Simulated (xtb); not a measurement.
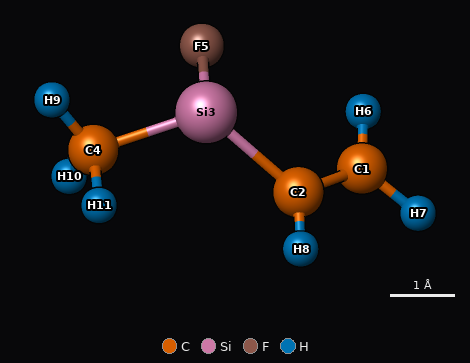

Figure 1. The starting structure (ball-and-stick view, seen at a tilt; atoms are numbered from 1 in the order of the input). Bond lengths as drawn: C–C 1.40 Å, C–H 0.97 to 1.16 Å, C–Si 1.88 to 1.95 Å and F–Si 1.58 Å.

Geometry relaxation of C$_{3}$H$_{6}$FSi (part 1 of 4)

The run: geometry relaxation of C$_{3}$H$_{6}$FSi, multiplicity 2. Method and program: GFN1-xTB (xtb 6.7.1).

The program's output:
```
* xtb version 6.7.1
   ID    Z sym.   atoms
    1    6 c      1, 2, 4
    2   14 si     3
    3    9 f      5
    4    1 h      6-11

           -------------------------------------------------
          |                Calculation Setup                |
           -------------------------------------------------

          program call               : xtb coord --opt extreme -u 1 --gfn 1
          coordinate file            : coord
          omp threads                :                     1

           -------------------------------------------------
          |                 G F N 1 - x T B                 |
           -------------------------------------------------

      * Hamiltonian:
        H0-scaling (s, p, d)           1.850000    2.250000    2.000000
        zeta-weighting                 0.000000
      * Dispersion:
        s8                             2.400000
        a1                             0.630000
        a2                             5.000000
        s9                             0.000000
      * Repulsion:
        kExp                           1.500000
        rExp                           1.000000
      * Coulomb:
        alpha                          2.000000
        third order                    atomic
        anisotropic                    false
      * Halogen bond correction:
        rad-scale                      1.300000
        damping                        0.440000

          ...................................................
          :                      SETUP                      :
          :.................................................:
          :  # basis functions                  38          :
          :  # atomic orbitals                  37          :
          :  # shells                           23          :
          :  # electrons                        29          :
          :  # halogen bonds                     0          :
          :  max. iterations                   250          :
          :  Hamiltonian                  GFN1-xTB          :
          :  restarted?                      false          :
          :  GBSA solvation                  false          :
          :  PC potential                    false          :
          :  electronic temp.          300.0000000     K    :
          :  accuracy                    1.0000000          :
          :  -> integral cutoff          0.2500000E+02      :
          :  -> integral neglect         0.1000000E-07      :
          :  -> SCF convergence          0.1000000E-05 Eh   :
          :  -> wf. convergence          0.2000000E-04 e    :
          :  Broyden damping             0.4000000          :
          :  net charge                          0          :
          :  unpaired electrons                  1          :
          ...................................................

 iter      E             dE          RMSdq      gap      omega  full diag
   1    -16.6802333 -0.166802E+02  0.804E+00    1.56       0.0  T
   2    -16.6946313 -0.143980E-01  0.495E+00    1.18       1.0  T
   3    -16.6786617  0.159696E-01  0.102E+00    1.81       1.0  T
   4    -16.6975437 -0.188820E-01  0.256E-01    1.31       1.0  T
   5    -16.6979908 -0.447115E-03  0.537E-02    1.35       1.0  T
   6    -16.6979978 -0.697532E-05  0.200E-02    1.36       1.5  T
   7    -16.6979990 -0.123738E-05  0.703E-03    1.35       4.3  T
   8    -16.6979993 -0.298911E-06  0.667E-04    1.35      45.2  T
   9    -16.6979993 -0.561446E-09  0.209E-04    1.35     144.6  T
  10    -16.6979993 -0.469136E-10  0.542E-05    1.35     556.5  T
  11    -16.6979993  0.256861E-11  0.377E-05    1.35     800.1  T

   *** convergence criteria satisfied after 11 iterations ***

         #    Occupation            Energy/Eh            Energy/eV
      -------------------------------------------------------------
         1        2.0000           -0.8295401             -22.5729
       ...           ...                  ...                  ...
         9        2.0000           -0.5157591             -14.0345
        10        2.0000           -0.5130197             -13.9600
        11        2.0000           -0.4985880             -13.5673
        12        2.0000           -0.4801095             -13.0644
        13        2.0000           -0.4350924             -11.8395
        14        2.0000           -0.4252020             -11.5703
        15        1.0000           -0.3142213              -8.5504 (HOMO)
        16                         -0.2645519              -7.1988 (LUMO)
        17                         -0.1614519              -4.3933
        18                         -0.1289678              -3.5094
        19                         -0.1209778              -3.2920
        20                         -0.0959818              -2.6118
       ...                                ...                  ...
        37                          0.8621649              23.4607
      -------------------------------------------------------------
                  HL-Gap            0.0496694 Eh            1.3516 eV
             Fermi-level           -0.3295491 Eh           -8.9675 eV

 SCC (total)                   0 d,  0 h,  0 min,  0.010 sec
 SCC setup                      ...        0 min,  0.000 sec (  0.890%)
 Dispersion                     ...        0 min,  0.000 sec (  0.422%)
 classical contributions        ...        0 min,  0.000 sec (  0.173%)
 integral evaluation            ...        0 min,  0.002 sec ( 23.474%)
 iterations                     ...        0 min,  0.003 sec ( 28.980%)
 molecular gradient             ...        0 min,  0.004 sec ( 44.015%)
 printout                       ...        0 min,  0.000 sec (  1.972%)

         :::::::::::::::::::::::::::::::::::::::::::::::::::::
         ::                     SUMMARY                     ::
         :::::::::::::::::::::::::::::::::::::::::::::::::::::
         :: total energy             -16.505134768528 Eh    ::
         :: gradient norm              0.233002654856 Eh/a0 ::
         :: HOMO-LUMO gap              1.351573300350 eV    ::
         ::.................................................::
         :: SCC energy               -16.697999344051 Eh    ::
         :: -> electrostatic           0.013137831252 Eh    ::
         :: repulsion energy           0.196411030320 Eh    ::
         :: dispersion energy         -0.003546454797 Eh    ::
         :: halogen bond corr.         0.000000000000 Eh    ::
         :: add. restraining           0.000000000000 Eh    ::
         :: total charge               0.000000000000 e     ::
         :::::::::::::::::::::::::::::::::::::::::::::::::::::

      -----------------------------------------------------------
     |                   =====================                   |
     |                        A N C O P T                        |
     |                   =====================                   |
     |               Approximate Normal Coordinate               |
     |                Rational Function Optimizer                |
      -----------------------------------------------------------
      -----------------------------------------------------------
     |                   =====================                   |
     |                        A N C O P T                        |
     |                   =====================                   |
     |               Approximate Normal Coordinate               |
     |                Rational Function Optimizer                |
      -----------------------------------------------------------

          ...................................................
          :                      SETUP                      :
          :.................................................:
          :   optimization level           extreme          :
          :   max. optcycles                   220          :
          :   ANC micro-cycles                  20          :
          :   degrees of freedom                27          :
          :.................................................:
          :   RF solver                   davidson          :
          :   write xtbopt.log                true          :
          :   linear?                        false          :
          :   energy convergence         0.5000000E-07 Eh   :
          :   grad. convergence          0.5000000E-04 Eh/α :
          :   maxmium RF displ.          1.0000000          :
          :   Hlow (freq-cutoff)         0.1000000E-01      :
          :   Hmax (freq-cutoff)         5.0000000          :
          :   S6 in model hess.         20.0000000          :
          ...................................................

generating ANC from exact Hessian ...
Using Lindh-Hessian (1995)
 Shifting diagonal of input Hessian by    8.2900665406281798E-003
 Lowest  eigenvalues of input Hessian
    0.000000    0.000000    0.000000    0.000000    0.000000    0.000000
    0.010000    0.012218    0.013715    0.015771    0.021062    0.036486
    0.042285    0.045791    0.050689    0.064334    0.076545    0.087216
 Highest eigenvalues
    1.024670    1.152323    1.290082    1.409199    1.632531    1.751741

........................................................................
.............................. CYCLE    1 ..............................
........................................................................

 iter      E             dE          RMSdq      gap      omega  full diag
   1    -16.6979993 -0.166980E+02  0.261E-06    1.35       0.0  T
   2    -16.6979993 -0.426326E-13  0.123E-06    1.35   24496.0  T
   3    -16.6979993  0.355271E-14  0.651E-07    1.35   46342.5  T
     SCC iter.                  ...        0 min,  0.001 sec
     gradient                   ...        0 min,  0.004 sec
 * total energy  :   -16.5051348 Eh     change       -0.1069722E-10 Eh
   gradient norm :     0.2330026 Eh/α   predicted     0.0000000E+00 (-100.00%)
   displ. norm   :     0.3129460 α      lambda       -0.4655012E-01
   maximum displ.:     0.1450495 α      in ANC's #9, #10, #11, ...

........................................................................
.............................. CYCLE    2 ..............................
........................................................................

 iter      E             dE          RMSdq      gap      omega  full diag
   1    -16.7060997 -0.167061E+02  0.113E-01    1.74       0.0  T
   2    -16.7061700 -0.703529E-04  0.603E-02    1.71       1.0  T
   3    -16.7061722 -0.217377E-05  0.243E-02    1.71       1.2  T
   4    -16.7061727 -0.514573E-06  0.987E-03    1.71       3.1  T
   5    -16.7061734 -0.681541E-06  0.284E-03    1.71      10.6  T
   6    -16.7061734 -0.116253E-07  0.423E-04    1.71      71.3  T
   7    -16.7061734 -0.479087E-09  0.145E-04    1.71     208.6  T
   8    -16.7061734 -0.388383E-10  0.240E-05    1.71    1254.3  T
     SCC iter.                  ...        0 min,  0.002 sec
     gradient                   ...        0 min,  0.004 sec
 * total energy  :   -16.5338639 Eh     change       -0.2872915E-01 Eh
   gradient norm :     0.0631557 Eh/α   predicted    -0.2555451E-01 ( -11.05%)
   displ. norm   :     0.2343807 α      lambda       -0.6679910E-02
   maximum displ.:     0.1211528 α      in ANC's #9, #1, #6, ...

........................................................................
.............................. CYCLE    3 ..............................
........................................................................

 iter      E             dE          RMSdq      gap      omega  full diag
   1    -16.7114096 -0.167114E+02  0.376E-02    1.85       0.0  T
   2    -16.7114228 -0.131554E-04  0.159E-02    1.84       1.9  T
   3    -16.7114231 -0.343074E-06  0.750E-03    1.84       4.0  T
   4    -16.7114231 -0.390714E-07  0.182E-03    1.84      16.6  T
   5    -16.7114231 -0.155795E-08  0.331E-04    1.84      91.1  T
   6    -16.7114231 -0.295920E-09  0.130E-04    1.84     231.1  T
   7    -16.7114231 -0.190678E-09  0.254E-05    1.84    1186.5  T
     SCC iter.                  ...        0 min,  0.002 sec
     gradient                   ...        0 min,  0.004 sec
 * total energy  :   -16.5377112 Eh     change       -0.3847229E-02 Eh
   gradient norm :     0.0126697 Eh/α   predicted    -0.3523432E-02 (  -8.42%)
   displ. norm   :     0.1868842 α      lambda       -0.1048173E-02
   maximum displ.:     0.1170918 α      in ANC's #1, #8, #5, ...

........................................................................
.............................. CYCLE    4 ..............................
........................................................................

 iter      E             dE          RMSdq      gap      omega  full diag
   1    -16.7088366 -0.167088E+02  0.173E-02    1.83       0.0  T
   2    -16.7088389 -0.226131E-05  0.857E-03    1.83       3.5  T
   3    -16.7088390 -0.116724E-06  0.424E-03    1.82       7.1  T
   4    -16.7088390 -0.588316E-07  0.172E-03    1.83      17.5  T
   5    -16.7088390 -0.890102E-08  0.307E-04    1.83      98.3  T
   6    -16.7088390 -0.243460E-09  0.786E-05    1.83     383.7  T
   7    -16.7088390 -0.416094E-10  0.112E-05    1.83    2693.6  T
     SCC iter.                  ...        0 min,  0.001 sec
     gradient                   ...        0 min,  0.004 sec
 * total energy  :   -16.5380728 Eh     change       -0.3616775E-03 Eh
   gradient norm :     0.0104255 Eh/α   predicted    -0.5423903E-03 (  49.97%)
   displ. norm   :     0.1106161 α      lambda       -0.4411067E-03
   maximum displ.:     0.0667738 α      in ANC's #1, #4, #8, ...

........................................................................
.............................. CYCLE    5 ..............................
........................................................................

 iter      E             dE          RMSdq      gap      omega  full diag
   1    -16.7086279 -0.167086E+02  0.108E-02    1.84       0.0  T
   2    -16.7086284 -0.478007E-06  0.357E-03    1.84       8.5  T
   3    -16.7086284 -0.164309E-07  0.210E-03    1.84      14.4  T
   4    -16.7086284 -0.245596E-08  0.408E-04    1.84      73.9  T
   5    -16.7086284 -0.188027E-09  0.153E-04    1.84     197.2  T
   6    -16.7086284 -0.754987E-10  0.626E-05    1.84     481.3  T
     SCC iter.                  ...        0 min,  0.001 sec
     gradient                   ...        0 min,  0.004 sec
 * total energy  :   -16.5383116 Eh     change       -0.2387807E-03 Eh
   gradient norm :     0.0070669 Eh/α   predicted    -0.2232533E-03 (  -6.50%)
   displ. norm   :     0.0902106 α      lambda       -0.1582286E-03
   maximum displ.:     0.0797565 α      in ANC's #1, #2, #3, ...

........................................................................
.............................. CYCLE    6 ..............................
........................................................................

 iter      E             dE          RMSdq      gap      omega  full diag
   1    -16.7101426 -0.167101E+02  0.121E-02    1.84       0.0  T
   2    -16.7101429 -0.317254E-06  0.634E-03    1.83       4.8  T
   3    -16.7101429  0.611877E-08  0.305E-03    1.83       9.9  T
   4    -16.7101430 -0.704042E-07  0.530E-04    1.83      56.9  T
   5    -16.7101430 -0.100964E-08  0.235E-04    1.83     128.4  T
   6    -16.7101430 -0.645599E-10  0.546E-05    1.83     552.4  T
   7    -16.7101430 -0.198241E-11  0.117E-05    1.83    2567.7  T
     SCC iter.                  ...        0 min,  0.001 sec
     gradient                   ...        0 min,  0.004 sec
 * total energy  :   -16.5384309 Eh     change       -0.1192810E-03 Eh
   gradient norm :     0.0036318 Eh/α   predicted    -0.7975646E-04 ( -33.14%)
   displ. norm   :     0.1451783 α      lambda       -0.1493546E-03
   maximum displ.:     0.1279096 α      in ANC's #1, #2, #3, ...
```

Run time: the xtb run behind this (11 atoms in its input) needed 0.18 s (wall time) on one thread of Intel Xeon at 2.7 GHz. Launch command: `xtb coord --opt extreme -u 1 --gfn 1 | tee coord.out`. The host was shared with other jobs, which can slow a run.
